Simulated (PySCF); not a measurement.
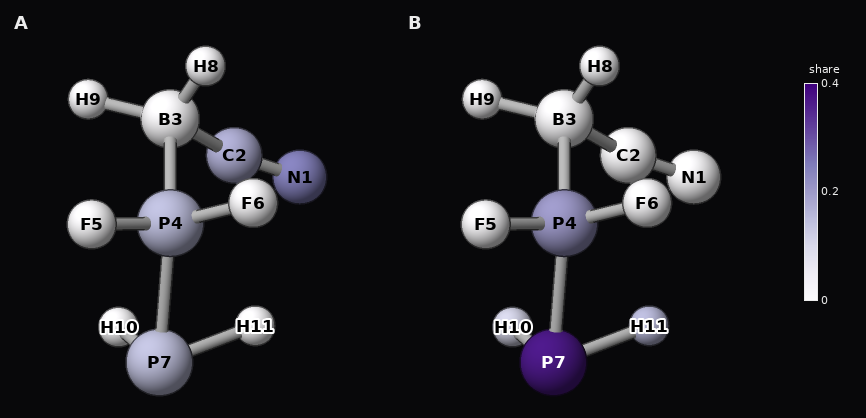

Each panel colours the atoms by their Löwdin share in one orbital (up to four of the largest shares; other atoms are shown as zero). Geometry: a distorted geometry made from a computed GFN2-xTB structure, not a minimum. Computed with ωB97X-D/def2-SVPD (PySCF 2.14.0).

> The panels show the HOMO, LUMO, in some order. Which is which?

A: HOMO, −10.52 eV; N1 0.24, C2 0.17, P4 0.15, P7 0.14
B: LUMO, −0.29 eV; P7 0.37, P4 0.20, H11 0.15, H10 0.11

The TDDFT wB97X-D/def2-SVPD run behind this (11 atoms in its input) took 73 s on one thread (processor not recorded).
